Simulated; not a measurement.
# Tc of Cu-Os-Os-Cu stack of (100) layers from its phonons, part 2 of 2

What Tc do the phonons of Cu-Os-Os-Cu stack of (100) layers give, and how does it depend on μ*? The cell shown first is a relaxed one, from steps not shown here.

DFT PBE, scalar-relativistic, plane waves, PAW; PAW set soft_1.

So far, log mean phonon energy ħω_log (meV): step 2 (electron–phonon run: q 3×3×1, k 9×9×1, scattering 12×12×1) 14.9.

## (3) Coupling and resistivity: scattering mesh 20×20×1

The next rung changes the scattering mesh, which samples the Fermi surface.

Input file input.yaml:

```yaml
crystal:
  lattice:
    - [2.7142996172, 0.0, 0.0]
    - [0.0, 2.7142996172, 0.0]
    - [0.0, 0.0, 35.2952772987]
  atoms:
    - { symbol: Cu, position: [0.0, 0.0, 0.1603232084] }
    - { symbol: Os, position: [0.5, 0.5, 0.2121763963] }
    - { symbol: Os, position: [0.0, 0.0, 0.2623244798] }
    - { symbol: Cu, position: [0.5, 0.5, 0.3141776677] }
  periodic: [true, true, false]
kpoints:
  mp_grid: { grid: [9, 9, 1] }
hamiltonian:
  xc: pbe
  pseudopotentials: { kind: paw, paw: { folder: soft_1 } }
scf:
  occupations: { method: methfessel_paxton, width: 0.2 }
output:
  eigenvalues: true
phonons:
  method: dfpt
  qmesh: [3, 3, 1]
  temperatures: { t_max: 1000, t_step: 50 }
  qpath:
    path: [[0.0, 0.0, 0.0], [0.0, 0.5, 0.0], [0.5, 0.5, 0.0], [0.0, 0.0, 0.0]]
    npoints: 10
  electrical_resistivity:
    mesh: [20, 20, 1]
    temperatures: [20.0, 50.0, 77.0, 100.0, 150.0, 200.0, 300.0, 400.0, 600.0, 800.0]
  superconductivity: { mesh: [20, 20, 1] }
```

On the command line:

```console
$ dft run input.yaml --threads 4 --pin off --max-ram 12288MiB --backend cpu --events-out ev --progress --plain --runs-dir out
```

Numbers of over 12 decimals in the logs are rounded to 6 here.

Log:

```text
[...]
Crystal: 4 atoms, lattice volume = 260.035 Å³
Basis set: ecut = 420 eV, 5177 PW (Γ), exchange–correlation on 40×40×480 points (8 copies of the dense FFT grid, shifted against one another)
Bands: 42, of which v1, the nominal top of the filled ones, is band 35 counted from 1 (34 counted from 0)
Symmetry: 16 space group operations
k-points: 15 of 81 (irreducible under 8 space group operations)
[...]
SCF iter   1: F=—  HF=-36025.984423 eV  |F-HF|=—  |Δ(HF+E_count)|=         —  Δρ=1.89e-1  dr2=1.37e2  ethr=3.10e-3  ⟨swp⟩=16.6  Hψ=4641  notcnv=0
[...]
SCF iter  16: F=-36019.934808 eV  HF=-36019.934808 eV  |F-HF|=1.60e-10  |Δ(HF+E_count)|=  9.75e-10  S|Δr|=    0.00e0  Δρ=2.42e-8  dr2=1.78e-12  ethr=1.00e-12  ⟨swp⟩=25.3  Hψ=5959  notcnv=0
SCF 1 converged in 16 iterations: F = -36019.934808 eV  dr2 = 1.78e-12
[...]
NSCF: frozen V_eff on 15 k-points
[...]
k-points: 15 of 81
SCF iter   1: F=—  HF=-36025.984423 eV  |F-HF|=—  |Δ(HF+E_count)|=         —  Δρ=1.89e-1  dr2=1.37e2  ethr=3.10e-3  ⟨swp⟩=16.6  Hψ=4641  notcnv=0
[...]
SCF iter  16: F=-36019.934808 eV  HF=-36019.934808 eV  |F-HF|=3.64e-10  |Δ(HF+E_count)|=  9.75e-10  S|Δr|=    0.00e0  Δρ=2.41e-8  dr2=1.88e-12  ethr=1.00e-12  ⟨swp⟩=3.7  Hψ=2375  notcnv=0
SCF 2 converged in 16 iterations: F = -36019.934808 eV  dr2 = 1.88e-12
[...]
SCF converged after 16 iterations
[...]
Free energy (F): -36019.934808 eV
[...]
Internal energy: -36019.923904 eV  (E = F + TS)
E sigma→0 (E₀):  -36019.932082 eV
Entropy (-TS):   -0.010904 eV (-2.726 meV/atom)
Fermi energy:    -4.378172 eV
[...]
--- Band table (eV; the first three rows and the last of 15) ---
  k-point 0: bands = [... 31 lower, -6.0171, -5.6170, -5.6170, -4.2293, -3.8999, -3.8072, -2.6071, -2.6071, ... 3 higher]
  k-point 1: bands = [... 31 lower, -6.0925, -5.8117, -5.6094, -4.4662, -4.2718, -3.6037, -3.3659, -2.3453, ... 3 higher]
  k-point 2: bands = [... 31 lower, -6.2435, -5.7557, -5.6936, -5.0841, -4.9772, -3.3247, -2.8300, -2.3098, ... 3 higher]
  k-point 14: bands = [... 31 lower, -4.5414, -3.3693, -3.3077, -2.5147, -2.2363, -1.2611, -0.0433, 1.2035, ... 3 higher]
[...]
ASR residual: 1.784e-5 → 0.000e0 eV/Å²; symmetrization residual: 2.164e-7 eV/Å²
[...]
ASR residual per site (eV/Å²): 1.78e-5 3.83e-6 3.56e-6 1.71e-5
[...]
--- Phonons (arbitrary-q DFPT): 3 irreducible q on the 3×3×1 mesh ---
[...]
interpolated dispersion: 31 rows × 12 modes
[...]
--- Electrical resistivity: potentials and phonons of a 3×3×1 supercell ---
[...]
at the Fermi level of each mesh (of a tensor half of its trace):
[...]
20×20×1                     1.9720              3.4847    0.4620    0.4674          14.824
        10×10×1                     1.7992              3.2429    0.4181    0.4173          15.072
          5×5×1                     1.4333              2.9169    0.2582    0.3084          15.881
  resistivity on the deck's mesh, µΩ·cm:
[...]
20.00     6.7075e-2              no     6.7075e-2     6.7075e-2      0.0000e0       1.3197e-1         8.9147e-2
     50.00      2.1113e0              no      2.1113e0      2.1113e0      0.0000e0        2.8841e0          2.0959e0
     77.00      6.2018e0              no      6.2018e0      6.2018e0      0.0000e0        7.2850e0          6.0439e0
    100.00      1.0128e1              no      1.0128e1      1.0128e1      0.0000e0        1.1296e1          9.8649e0
    150.00      1.8415e1              no      1.8415e1      1.8415e1      0.0000e0        1.9797e1          1.7961e1
    200.00      2.6143e1              no      2.6143e1      2.6143e1      0.0000e0        2.7888e1          2.5516e1
    300.00      4.0585e1              no      4.0585e1      4.0585e1      0.0000e0        4.3312e1          3.9624e1
    400.00      5.4250e1              no      5.4250e1      5.4250e1      0.0000e0        5.8199e1          5.2958e1
    600.00      8.0099e1              no      8.0099e1      8.0099e1      0.0000e0        8.7249e1          7.8106e1
    800.00      1.0451e2              no      1.0451e2      1.0451e2      0.0000e0        1.1589e2          1.0174e2
  sheet resistance at 20 K: 0.1900 Ω
[...]
sheet resistance at 50 K: 5.982 Ω
[...]
sheet resistance at 77 K: 17.57 Ω
[...]
sheet resistance at 100 K: 28.70 Ω
[...]
sheet resistance at 150 K: 52.17 Ω
[...]
sheet resistance at 200 K: 74.07 Ω
[...]
sheet resistance at 300 K: 115.0 Ω
[...]
sheet resistance at 400 K: 153.7 Ω
[...]
sheet resistance at 600 K: 226.9 Ω
[...]
sheet resistance at 800 K: 296.1 Ω
[...]
vibrations of 9 cells: unjudged by the run; compare a larger repeat
[...]
--- Superconductivity: potentials and phonons of a 3×3×1 supercell ---
           mesh         λ    ħω_log (meV)  μ* declared at (meV)
        20×20×1    0.4620          14.824               16.884
        10×10×1    0.4181          15.072               16.960
          5×5×1    0.2582          15.881               17.654
  λ by the species' shares of the modes' patterns: Cu 0.1965, Os 0.2654
[...]
0.08      2.076         2.120         1.957         1.957         3.787         3.834          3.807
      0.10      1.497         1.526         1.368         1.368         3.185         3.228          3.205
      0.12      1.022         1.040         0.905         0.903         2.680         2.718          2.700
      0.13      0.824         0.838         0.719         0.715         2.462         2.496          2.481
      0.14      0.651         0.662         0.560         0.555         2.264         2.296          2.282
      0.16      0.379         0.384         0.318         0.312         1.925         1.951          1.942
      0.20      0.085         0.086    none_found    none_found         1.433         1.451          1.446
  none_found: no transition down to 0.1 K
[...]
vibrations of 9 cells: unjudged by the run; compare a larger repeat
[...]
```

The job ended after 12 min (4 threads of Arm Neoverse V1, shared host; peak memory 3.9 GiB).

This step gave:

* sheet resistance 300K: 115 Ω/square, mean in the plane
* resistivity at 300 K: 40.58 μΩ cm, mean of the axes, of the whole cell with its vacuum
* coupling constant λ: 0.462
* density of states at the Fermi level: 1.972 states/eV a spin and cell
* log mean phonon energy ħω_log: 14.82 meV
* transport coupling constant λ_tr: 0.4674, 0.4674, 0 (xx, yy, zz)
* Drude plasma energy: 3.485, 3.485, 0 eV (xx, yy, zz), of the whole cell with its vacuum
* second-moment phonon energy ħω₂: 16.88 meV

An empty cell: under 1 mK by a formula, or no transition down to the floor of the Eliashberg search. Transition temperatures:

```csv
μ*,McMillan Tc (K),Allen–Dynes Tc (K),isotropic Fermi-surface Tc (K),isotropic full bandwidth Tc (K),anisotropic Fermi-surface Tc (K),anisotropic full bandwidth Tc (K),anisotropic narrow window Tc (K)
0.08,2.08,2.12,1.96,1.96,3.79,3.83,3.81
0.1,1.5,1.53,1.37,1.37,3.18,3.23,3.21
0.12,1.02,1.04,0.905,0.903,2.68,2.72,2.7
0.13,0.824,0.838,0.719,0.715,2.46,2.5,2.48
0.14,0.651,0.662,0.56,0.555,2.26,2.3,2.28
0.16,0.379,0.384,0.318,0.312,1.93,1.95,1.94
0.2,0.0852,0.0862,-,-,1.43,1.45,1.45
```

For the log mean phonon energy ħω_log, step 2 gave 14.9 meV; this run, with scattering mesh 20×20×1, gives 14.8 meV.

## (4) Electron–phonon run: q 3×3×1, k 12×12×1, scattering 16×16×1

The next rung changes the k mesh of the density and its response; the scattering mesh, which samples the Fermi surface.

Edit input.yaml of step 3 so:

```diff
@@ -12,3 +12,3 @@
 kpoints:
-  mp_grid: { grid: [9, 9, 1] }
+  mp_grid: { grid: [12, 12, 1] }
 hamiltonian:
@@ -28,4 +28,4 @@
   electrical_resistivity:
-    mesh: [20, 20, 1]
+    mesh: [16, 16, 1]
     temperatures: [20.0, 50.0, 77.0, 100.0, 150.0, 200.0, 300.0, 400.0, 600.0, 800.0]
-  superconductivity: { mesh: [20, 20, 1] }
+  superconductivity: { mesh: [16, 16, 1] }
```

Log:

```text
[...]
Crystal: 4 atoms, lattice volume = 260.035 Å³
Basis set: ecut = 420 eV, 5177 PW (Γ), exchange–correlation on 40×40×480 points (8 copies of the dense FFT grid, shifted against one another)
Bands: 42, of which v1, the nominal top of the filled ones, is band 35 counted from 1 (34 counted from 0)
Symmetry: 16 space group operations
k-points: 28 of 144 (irreducible under 8 space group operations)
[...]
SCF iter   1: F=—  HF=-36025.977845 eV  |F-HF|=—  |Δ(HF+E_count)|=         —  Δρ=1.89e-1  dr2=1.36e2  ethr=3.10e-3  ⟨swp⟩=16.9  Hψ=8987  notcnv=0
[...]
SCF iter  16: F=-36019.954921 eV  HF=-36019.954921 eV  |F-HF|=4.37e-11  |Δ(HF+E_count)|=  1.46e-10  S|Δr|=    0.00e0  Δρ=5.20e-8  dr2=3.85e-12  ethr=1.00e-12  ⟨swp⟩=24.6  Hψ=10250  notcnv=0
SCF 1 converged in 16 iterations: F = -36019.954921 eV  dr2 = 3.85e-12
[...]
k-points: 28 of 144
SCF iter   1: F=—  HF=-36025.977845 eV  |F-HF|=—  |Δ(HF+E_count)|=         —  Δρ=1.89e-1  dr2=1.36e2  ethr=3.10e-3  ⟨swp⟩=16.9  Hψ=8987  notcnv=0
[...]
SCF iter  16: F=-36019.954921 eV  HF=-36019.954921 eV  |F-HF|=2.33e-10  |Δ(HF+E_count)|=  1.46e-10  S|Δr|=    0.00e0  Δρ=5.25e-8  dr2=3.97e-12  ethr=1.00e-12  ⟨swp⟩=4.5  Hψ=3556  notcnv=0
SCF 2 converged in 16 iterations: F = -36019.954921 eV  dr2 = 3.97e-12
[...]
SCF converged after 16 iterations
[...]
Free energy (F): -36019.954921 eV
[...]
Internal energy: -36019.954603 eV  (E = F + TS)
E sigma→0 (E₀):  -36019.954842 eV
Entropy (-TS):   -0.000318 eV (-0.080 meV/atom)
Fermi energy:    -4.336692 eV
[...]
--- Band table (eV; the first three rows and the last of 28) ---
  k-point 0: bands = [... 31 lower, -6.0053, -5.6008, -5.6008, -4.2138, -3.8976, -3.7770, -2.5873, -2.5873, ... 3 higher]
  k-point 1: bands = [... 31 lower, -6.0545, -5.7408, -5.5919, -4.3098, -4.0700, -3.5730, -3.4596, -2.4083, ... 3 higher]
  k-point 2: bands = [... 31 lower, -6.1493, -5.8297, -5.6166, -4.8310, -4.6131, -3.5578, -2.8626, -2.5774, ... 3 higher]
  k-point 27: bands = [... 31 lower, -4.6077, -3.2516, -3.2516, -1.4780, -1.4780, -0.9491, -0.9491, 2.3879, ... 3 higher]
[...]
ASR residual: 8.556e-5 → 0.000e0 eV/Å²; symmetrization residual: 2.403e-7 eV/Å²
[...]
ASR residual per site (eV/Å²): 8.56e-5 2.40e-5 2.44e-5 8.56e-5
[...]
--- Phonons (arbitrary-q DFPT): 3 irreducible q on the 3×3×1 mesh ---
[...]
interpolated dispersion: 31 rows × 12 modes
[...]
--- Electrical resistivity: potentials and phonons of a 3×3×1 supercell ---
[...]
at the Fermi level of each mesh (of a tensor half of its trace):
[...]
16×16×1                     1.9831              3.5335    0.4435    0.4351          15.540
          8×8×1                     1.6646              3.2632    0.3480    0.3797          15.960
          4×4×1                     1.2290              3.1960    0.2237    0.2028          16.265
  resistivity on the deck's mesh, µΩ·cm:
[...]
20.00     5.6501e-2              no     5.6501e-2     5.6501e-2      0.0000e0       1.0502e-1         7.8277e-2
     50.00      1.7552e0              no      1.7552e0      1.7552e0      0.0000e0        2.3885e0          1.7653e0
     77.00      5.3746e0              no      5.3746e0      5.3746e0      0.0000e0        6.2904e0          5.2824e0
    100.00      8.9595e0              no      8.9595e0      8.9595e0      0.0000e0        9.9305e0          8.7865e0
    150.00      1.6635e1              no      1.6635e1      1.6635e1      0.0000e0        1.7719e1          1.6318e1
    200.00      2.3818e1              no      2.3818e1      2.3818e1      0.0000e0        2.5142e1          2.3375e1
    300.00      3.7217e1              no      3.7217e1      3.7217e1      0.0000e0        3.9279e1          3.6527e1
    400.00      4.9893e1              no      4.9893e1      4.9893e1      0.0000e0        5.2943e1          4.8949e1
    600.00      7.4065e1              no      7.4065e1      7.4065e1      0.0000e0        7.9752e1          7.2537e1
    800.00      9.7295e1              no      9.7295e1      9.7295e1      0.0000e0        1.0647e2          9.5066e1
  sheet resistance at 20 K: 0.1601 Ω
[...]
sheet resistance at 50 K: 4.973 Ω
[...]
sheet resistance at 77 K: 15.23 Ω
[...]
sheet resistance at 100 K: 25.38 Ω
[...]
sheet resistance at 150 K: 47.13 Ω
[...]
sheet resistance at 200 K: 67.48 Ω
[...]
sheet resistance at 300 K: 105.4 Ω
[...]
sheet resistance at 400 K: 141.4 Ω
[...]
sheet resistance at 600 K: 209.8 Ω
[...]
sheet resistance at 800 K: 275.7 Ω
[...]
vibrations of 9 cells: unjudged by the run; compare a larger repeat
[...]
--- Superconductivity: potentials and phonons of a 3×3×1 supercell ---
           mesh         λ    ħω_log (meV)  μ* declared at (meV)
        16×16×1    0.4435          15.540               17.698
          8×8×1    0.3480          15.960               17.738
          4×4×1    0.2237          16.265               17.957
  λ by the species' shares of the modes' patterns: Cu 0.1944, Os 0.2492
[...]
0.08      1.853         1.890         1.738         1.673         3.360         2.960          2.935
      0.10      1.300         1.323         1.181         1.137         2.772         2.419          2.398
      0.12      0.857         0.871         0.754         0.725         2.289         1.977          1.959
      0.13      0.676         0.686         0.586         0.563         2.083         1.789          1.773
      0.14      0.521         0.529         0.446         0.427         1.898         1.622          1.608
      0.16      0.285         0.289         0.239         0.226         1.587         1.341          1.330
      0.20      0.052         0.053    none_found    none_found         1.149         0.953          0.946
  none_found: no transition down to 0.1 K
[...]
vibrations of 9 cells: unjudged by the run; compare a larger repeat
[...]
```

Wall time 17 min (4 threads); peak memory 4 GiB; 67 min of CPU time.

This step gave:

| Item | Value |
| --- | --- |
| zero point energy | 0.1086 eV/cell |
| highest frequency, solved or plainly interpolated | 226.7 cm⁻¹ |
| sheet resistance 300K | 105.4 Ω/square, mean in the plane |
| resistivity at 300 K | 37.22 μΩ cm, mean of the axes, of the whole cell with its vacuum |
| coupling constant λ | 0.4435 |
| density of states at the Fermi level | 1.983 states/eV a spin and cell |
| log mean phonon energy ħω_log | 15.54 meV |
| transport coupling constant λ_tr | 0.4351, 0.4351, 0 (xx, yy, zz) |
| Drude plasma energy | 3.534, 3.534, 0 eV (xx, yy, zz), of the whole cell with its vacuum |
| second-moment phonon energy ħω₂ | 17.70 meV |

An empty cell: under 1 mK by a formula, or no transition down to the floor of the Eliashberg search. Transition temperatures:

```csv
μ*,McMillan Tc (K),Allen–Dynes Tc (K),isotropic Fermi-surface Tc (K),isotropic full bandwidth Tc (K),anisotropic Fermi-surface Tc (K),anisotropic full bandwidth Tc (K),anisotropic narrow window Tc (K)
0.08,1.85,1.89,1.74,1.67,3.36,2.96,2.94
0.1,1.3,1.32,1.18,1.14,2.77,2.42,2.4
0.12,0.857,0.871,0.754,0.725,2.29,1.98,1.96
0.13,0.676,0.686,0.586,0.563,2.08,1.79,1.77
0.14,0.521,0.529,0.446,0.427,1.9,1.62,1.61
0.16,0.285,0.289,0.239,0.226,1.59,1.34,1.33
0.2,0.0523,0.053,-,-,1.15,0.953,0.946
```

The Eliashberg function α²F has structure finer than the step of the table below, so its rows give means over 2 meV, whole bins alone (the curve runs from 0.11 to 28.0 meV). Peaks (meV: height): α²F 14.4: 0.475, 22.1: 0.349, 24.1: 0.981, 26.2: 0.322; α²F tr 13.1: 0.348, 14.4: 0.408, 16.8: 0.385, 22.1: 0.365, 24.1: 0.713, 26.2: 0.368.

Eliashberg function α²F against phonon energy; means over each step:

```csv
phonon energy (meV),α²F,α²F tr
2,0.00206,8.5e-4
4,0.00884,0.00478
6,0.0205,0.0144
8,0.0327,0.0269
10,0.0439,0.0468
12,0.0972,0.129
14,0.300,0.296
16,0.292,0.252
18,0.182,0.171
20,0.157,0.159
22,0.250,0.252
24,0.272,0.239
26,0.161,0.211
```

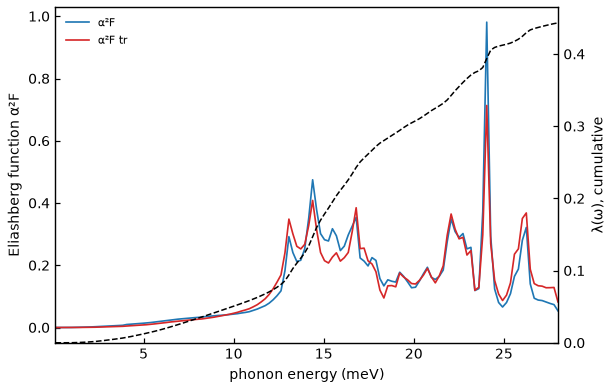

Eliashberg function α²F, plotted against phonon energy. The dashed line is the running λ.

The Eliashberg function α²F has structure finer than the step of the table below, so its rows give means over 1 meV, whole bins alone (the curve runs from 0.11 to 28.0 meV). Peaks (meV: height): α²F 14.4: 0.475, 22.1: 0.349, 24.1: 0.981, 26.2: 0.322; Cu 13.1: 0.152, 14.4: 0.258, 16.8: 0.218, 22.1: 0.144, 24.1: 0.301; Os 14.4: 0.216, 22.1: 0.205, 24.1: 0.680, 26.2: 0.294.

The Eliashberg function α²F by phonon energy; means over each step:

```csv
phonon energy (meV),α²F,Cu,Os
1,3.1e-4,8.0e-5,2.5e-4
2,0.00185,4.4e-4,0.00135
3,0.00466,0.00116,0.00350
4,0.00869,0.00221,0.00648
5,0.0140,0.00353,0.0104
6,0.0205,0.00520,0.0153
7,0.0273,0.00688,0.0204
8,0.0325,0.00819,0.0244
9,0.0380,0.00932,0.0287
10,0.0434,0.0105,0.0329
11,0.0541,0.0129,0.0411
12,0.0823,0.0216,0.0607
13,0.206,0.0916,0.114
14,0.306,0.155,0.151
15,0.316,0.203,0.113
16,0.282,0.177,0.105
17,0.265,0.156,0.109
18,0.182,0.107,0.0754
19,0.157,0.0871,0.0697
20,0.143,0.0918,0.0513
21,0.170,0.0809,0.0887
22,0.276,0.112,0.164
23,0.240,0.102,0.138
24,0.404,0.115,0.289
25,0.0923,0.0144,0.0778
26,0.223,0.0242,0.199
27,0.0919,0.0117,0.0802
```

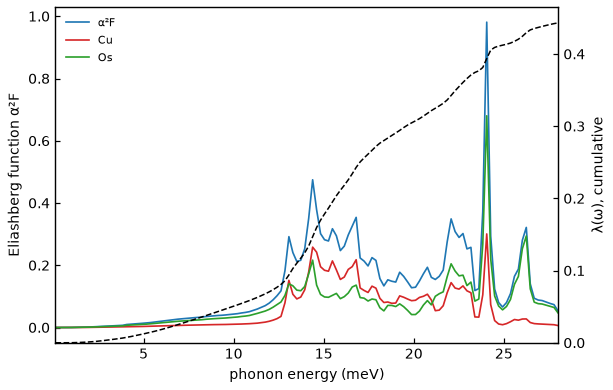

Eliashberg function α²F, plotted against phonon energy. The dashed line is the running λ.

Anisotropic full-bandwidth solution, weighted at the Fermi level. Gaps:

```csv
mu*,T (K),mean gap (meV),5 % (meV),95 % (meV),mean Z
0.1,0.605,0.242,0.116,0.525,1.43
0.1,1.21,0.216,0.0976,0.482,1.43
0.1,1.81,0.161,0.068,0.376,1.43
0.1,2.18,0.105,0.0423,0.251,1.43
0.13,0.447,0.153,0.0531,0.381,1.43
0.13,0.895,0.134,0.0425,0.348,1.43
0.13,1.34,0.1,0.0287,0.271,1.43
0.13,1.61,0.0654,0.0176,0.181,1.43
0.16,0.335,0.0942,0.0167,0.278,1.43
0.16,0.671,0.0828,0.012,0.253,1.43
0.16,1.01,0.0625,0.00738,0.198,1.43
0.16,1.21,0.041,0.00426,0.132,1.43
```

dTc/da2F against phonon energy:

```csv
phonon energy (meV),dTc/da2F (K/meV)
2,4.29
4,2.95
6,2.26
8,1.84
10,1.55
12,1.33
14,1.17
16,1.04
18,0.927
20,0.838
22,0.764
24,0.700
26,0.645
28,0.597
```

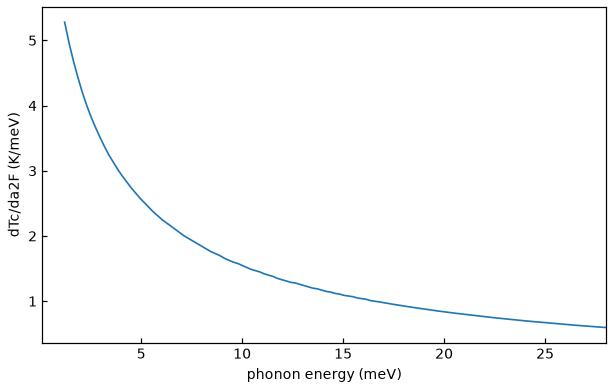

dTc/da2F against phonon energy.

Share of the Fermi-level states against lambda of a state:

```csv
lambda of a state,share of the Fermi-level states
0.291,0.123
0.318,7.0e-4
0.346,0.225
0.373,0.173
0.400,0.0305
0.427,0.163
0.454,0.111
0.482,0.0041
0.509,0.0027
0.536,7.0e-4
0.563,0
0.591,0
0.618,0
0.645,0
0.672,0.0165
0.700,0.0013
0.727,0
0.754,0.0451
0.781,0.0768
0.809,0.001
0.836,2.0e-4
0.863,0
0.890,0
0.918,0.0261
```

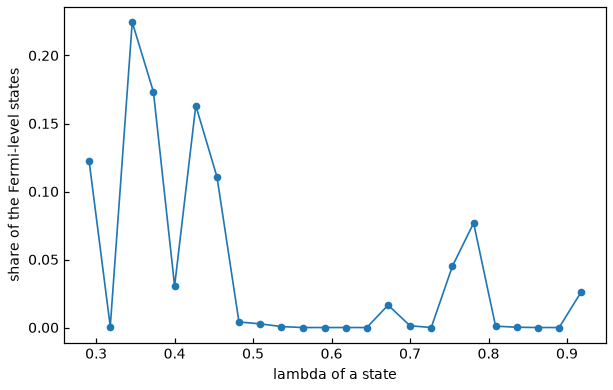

Share of the Fermi-level states against lambda of a state.

## (5) Results

```yaml
meshes: q 3×3×1, k 12×12×1, scattering 16×16×1
coupling_constant_lambda: 0.444
log_mean_phonon_energy_omega_log: 15.5 meV
allen_dynes_tc_at_mu_star_0p1: 1.32 K
allen_dynes_tc_at_mu_star_0p13: 0.686 K
anisotropic_eliashberg_tc_at_mu_star_0p1: 2.42 K
anisotropic_eliashberg_tc_at_mu_star_0p13: 1.79 K
```

In words: In the last run (PBE, q 3×3×1, k 12×12×1, scattering 16×16×1), with λ = 0.44 and ħω_log = 15.5 meV, Tc at μ* = 0.13 is 0.68 K by McMillan's formula, 0.69 K by Allen and Dynes's and 1.8 K by the anisotropic Eliashberg equations. Raising μ* from 0.10 to 0.16 lowers the Allen–Dynes value from 1.3 to 0.29 K. The mean gap at a quarter of Tc gives 2Δ/k_B Tc = 1.98, against 3.53 in weak-coupling theory. The gap spreads from 0.053 to 0.38 meV over nine tenths of the Fermi surface. By the run's own test λ is not converged in the fine mesh: it moves by 22 % between the two finest. The run's transport test calls it not converged in the mesh; ρ(300 K) moves by 6 % in the component that moves most. In 3 of the runs shown, the last among them, the self-energy step met imaginary modes and the program fell back to plain Fourier phonons, a sign of a lattice near an instability that the q mesh may not hold. Over the runs, λ takes the values 0.446, 0.462 and 0.444, in the order shown. No spin–orbit coupling, which matters for Os. The structure is a hand-built model. μ* is a typed number, phonons are harmonic, and spin fluctuations are left out; at μ* = 0.13 McMillan's formula turns 1 % in λ into about 6.3 % in Tc.

[Logs are printed without paths, hosts, clocks, repeated set-up lines and the standing remarks that a program may print on its own settings, such as how far it seeks lower states.]

[Hosts, paths, dates, database ids (printed as entryN), source tags and the programs' standing remarks are cut or masked in the printed files.]
